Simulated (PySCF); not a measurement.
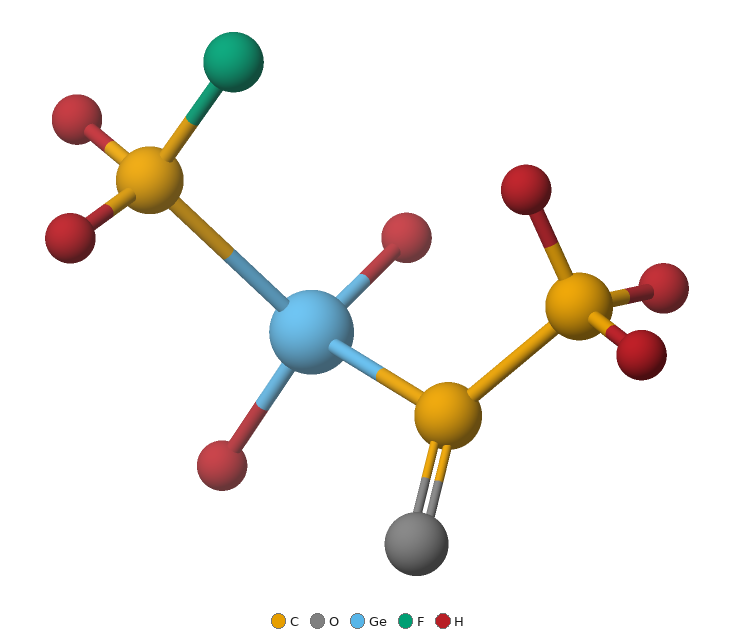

The geometry was computed by an optimisation with GFN2-xTB. No frequency run is at hand to confirm it as a minimum. Level of theory: PBE0/pcSseg-1, gas phase (PySCF 2.14.0).

Predict the main results.

The species is C3H7FGeO (`C[C](=O)[GeH2][CH2]F`).
- dipole moment: 1.72 D
- HOMO energy (Kohn–Sham orbital): −6.91 eV
- LUMO energy (Kohn–Sham orbital): −1.09 eV
- HOMO–LUMO gap: 5.82 eV

The geometry is semi-empirical. Around Ge such bond lengths and angles can be off by a tenth of an ångström or more and by several degrees, and values that hang on the shape move with them.

Cost: the PBE0/pcSseg-1 NMR shielding run behind this (13 atoms in its input) needed 20 s (wall time) on one thread (processor not recorded).
